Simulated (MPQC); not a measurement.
# UBHLYP/3-21G run of SnH2Cl (SMILES [Cl][SnH2])

Aim: the energy change on altering one bond length of SnH2Cl at UBHLYP/3-21G, from 2 runs. 

The results are computed with MPQC 2.3.1.

5 further runs of the same task are left out: 1 that didn't finish, 4 set aside as unsound or not needed.

## 1. The molecule

SnH2Cl: 4 atoms, total charge 0, spin state doublet. As SMILES, `[Cl][SnH2]`. Geometry: relaxed at PBE0-D4/def2-TZVP.

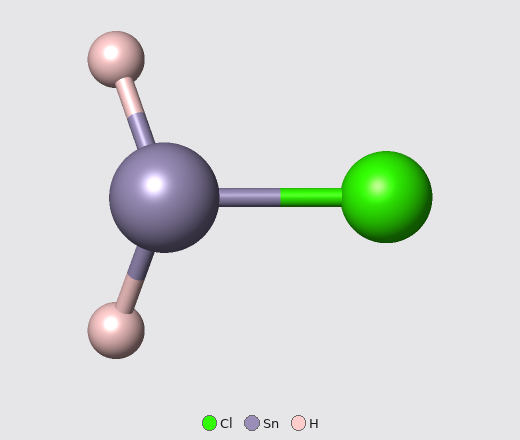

The structure, seen from a chosen angle (chlorine green, tin purple, hydrogen pink).

## 2. A single-point energy at UBHLYP/3-21G

Input file input.in:

```
molecule<Molecule>: (
  symmetry = c1
  unit = bohr
  { atoms geometry } = {
    Cl [ -3.55759840     0.75286689    -1.10548978 ]
    Sn [ 0.71809593    -0.33939481    -0.75041024 ]
    H  [ 0.77951203    -2.83458919     1.34094966 ]
    H  [ 2.16468128     2.30735560     0.47639996 ]
  }
)
basis<GaussianBasisSet>: (
  name = "3-21G"
  molecule = $:molecule
  basisdir = "."
  puream = yes
)
mpqc: (
  checkpoint = no
  savestate = no
  restart = no
  do_energy = yes
  do_gradient = no
  optimize = no
  mole<UKS>: (
    molecule = $:molecule
    basis = $:basis
    total_charge = 0
    multiplicity = 2
    memory = 1000000000
    print_evals = yes
    maxiter = 100
    functional<SumDenFunctional>: (
      a0 = 0.5
      coefs = [ 0.5 0.5 1 ]
      funcs: [ <SlaterXFunctional>: () <Becke88XFunctional>: () <LYPCFunctional>: () ]
    )
  )
)
```

The basis set 3-21G is read from a file made from the Basis Set Exchange's data (not shown).

Started as:

```sh
$ mpqc input.in > input.out
```

Log, cut to the lines that bear on the results:

```text
MPQC: Massively Parallel Quantum Chemistry
[...]
  USCF::init: total charge = 0
[...]
  WARNING: BeckeIntegrationWeight usually uses the atomic maximum
           probability radius, however this is not available for
[...]
  Integrated electron density error = -0.000393447182
  iter     1 energy = -6453.9647387288 delta = 3.90373e-01
[...]
  Integrated electron density error = 0.000003373740
  iter    14 energy = -6458.0032615189 delta = 7.03250e-06
  Integrated electron density error = 0.000003373689
  iter    15 energy = -6458.0032615059 delta = 7.84217e-06
  Integrated electron density error = 0.000003373747
  iter    16 energy = -6458.0032615373 delta = 2.27850e-06
  Integrated electron density error = 0.000003373776
  iter    17 energy = -6458.0032615386 delta = 1.24908e-06
[...]
  <S^2>      = 0.751469
  total scf energy = -6458.0032615386
Value of the MolecularEnergy: -6458.0032615386
[...]
        symmetry = c1
[...]
        nbasis = 48
[...]
      nalpha = 35
      nbeta = 34
[...]
```

Run time: 9.9 s. Hardware: 1 thread of Intel Xeon 6975P-C (Granite Rapids), shared host; peak memory 0.094 GiB.

## 3. The distorted shape at the same level

Input file mol.in:

```
molecule<Molecule>: (
    symmetry = c1
    unit = bohr
    { atoms geometry } = {
        Cl [ -3.41293609 1.01754949 -0.98280498 ]
        Sn [ 0.86275824 -0.07471221 -0.62772544 ]
        H  [ 0.92417434 -2.56990659 1.46363446 ]
        H  [ 2.16468128 2.30735560 0.47639996 ]
    }
)
basis<GaussianBasisSet>: (
    name = "3-21G"
    molecule = $:molecule
    basisdir = "."
    puream = yes
)
mpqc: (
    checkpoint = no
    savestate = no
    restart = no
    do_energy = yes
    do_gradient = no
    optimize = no
    mole<UKS>: (
        molecule = $:molecule
        basis = $:basis
        total_charge = 0
        multiplicity = 2
        memory = 1000000000
        print_evals = yes
        maxiter = 100
        functional<SumDenFunctional>: (
            a0 = 0.5
            coefs = [ 0.5 0.5 1 ]
            funcs: [ <SlaterXFunctional>: () <Becke88XFunctional>: () <LYPCFunctional>: () ]
        )
    )
)
```

The basis set 3-21G is read from a file made from the Basis Set Exchange's data (not shown).

Started as:

```sh
$ mpqc mol.in > mol.out
```

Log, cut to the lines that bear on the results:

```text
MPQC: Massively Parallel Quantum Chemistry
[...]
  USCF::init: total charge = 0
[...]
  WARNING: BeckeIntegrationWeight usually uses the atomic maximum
           probability radius, however this is not available for
[...]
  Integrated electron density error = -0.000583615322
  iter     1 energy = -6454.0807610308 delta = 3.91256e-01
[...]
  Integrated electron density error = 0.000003457876
  iter    13 energy = -6457.9915968591 delta = 1.32344e-05
  Integrated electron density error = 0.000003458025
  iter    14 energy = -6457.9915969563 delta = 6.99260e-06
  Integrated electron density error = 0.000003458042
  iter    15 energy = -6457.9915969667 delta = 4.07133e-06
  Integrated electron density error = 0.000003458076
  iter    16 energy = -6457.9915969664 delta = 2.06171e-06
[...]
  <S^2>      = 0.751050
  total scf energy = -6457.9915969664
Value of the MolecularEnergy: -6457.9915969664
[...]
        symmetry = c1
[...]
        nbasis = 48
[...]
      nalpha = 35
      nbeta = 34
[...]
```

It took 8.7 s on 1 thread of Intel Xeon 6975P-C (Granite Rapids), shared host; peak memory 0.09 GiB.

## 4. What came out

At UBHLYP/3-21G:

| quantity | value |
| --- | --- |
| first shape: total energy | -6458.00326 Eh |
| first shape: ⟨S²⟩ | 0.751 |
| distorted shape: total energy | -6457.99160 Eh |
| distorted shape: ⟨S²⟩ | 0.751 |
| energy change with the Sn2–H4 bond shortened from 1.723 to 1.551 Å | 0.317 eV |

With the Sn2–H4 bond shortened from 1.723 to 1.551 Å the energy rises by 0.32 eV (30.6 kJ/mol). The first shape isn't relaxed at this level, so the change isn't measured from a minimum. Relativity is left out (first shape) although the molecule holds a heavy atom. Relativity is left out (distorted shape) although the molecule holds a heavy atom.
